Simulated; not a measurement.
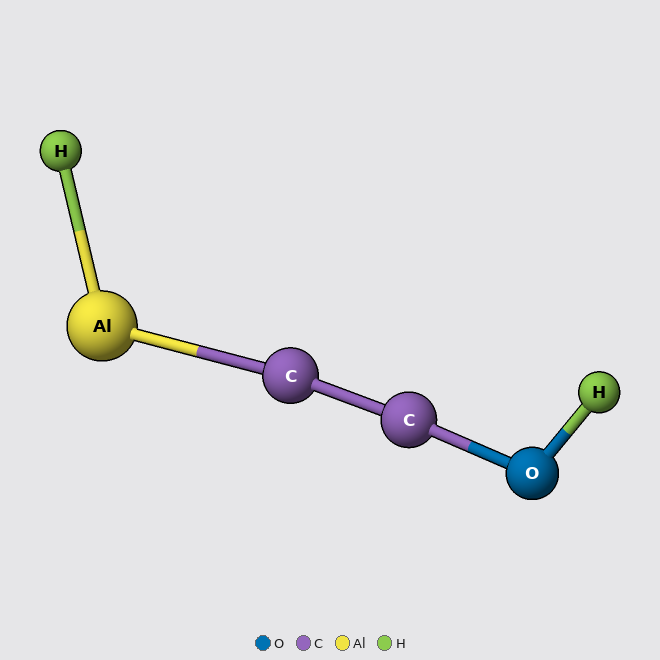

Starting geometry of the run.

Input file:

```yaml
crystal:
  periodic: [false, false, false]
  atoms:
    - {symbol: O, position_ang: [2.129519, -1.135597, 0.544237]}
    - {symbol: C, position_ang: [0.812102, -0.617891, 0.233194]}
    - {symbol: C, position_ang: [-0.450735, -0.191297, -0.055275]}
    - {symbol: Al, position_ang: [-2.464789, 0.283770, -0.486900]}
    - {symbol: H, position_ang: [2.857792, -0.336266, 0.565511]}
    - {symbol: H, position_ang: [-2.883889, 1.997281, -0.800767]}
basis:
  gaussian: {orbitals: def2-SVP}
magnetization: {spin_polarized: true, initial_magnetization: 1}
hamiltonian: {xc: pbe, dispersion: d4}
relax: {f_tol: 0.03, max_steps: 250}
```

Command:

```sh
dft run in.yaml --threads 2 --pin off --events-out ev --progress --plain --max-ram 4352MiB
```

Output (its end):

```
mean field -10733.37356434 eV, -394.4442031477 hartree, gradient 2.2e-5 eV, S^2 0.751901; 1 other end points of the search recorded, 0 dependent functions left out
the calculation of the forces begins
reference -10733.37359941 eV, -394.4442044365 hartree; 18, 17 occupied and 52, 53 virtual orbitals, 768 factors
Total energy: -10733.47787030 eV, -394.4480363207 hartree
Atom 0 at     1.920903    -1.034822     0.492357 Å, force    -0.022504    -0.015040    -0.001992 eV/Å
Atom 1 at     0.741558    -0.557410     0.211993 Å, force     0.008442    -0.005350     0.002274 eV/Å
Atom 2 at    -0.403823    -0.151535    -0.052280 Å, force    -0.003443     0.003884    -0.001169 eV/Å
Atom 3 at    -2.217677     0.257943    -0.438434 Å, force    -0.000032    -0.003623     0.000497 eV/Å
Atom 4 at     2.581068    -0.311119     0.511796 Å, force     0.013891     0.019314    -0.000161 eV/Å
Atom 5 at    -2.622030     1.796943    -0.725432 Å, force     0.003646     0.000815     0.000551 eV/Å
Dipole moment:     0.514552     0.077220     0.082708 e Å
```

Time and hardware: the run behind this (6 atoms in its input) took 9.5 s of wall time on 2 threads of Arm Neoverse V2. The host was shared, and the program was a development build.
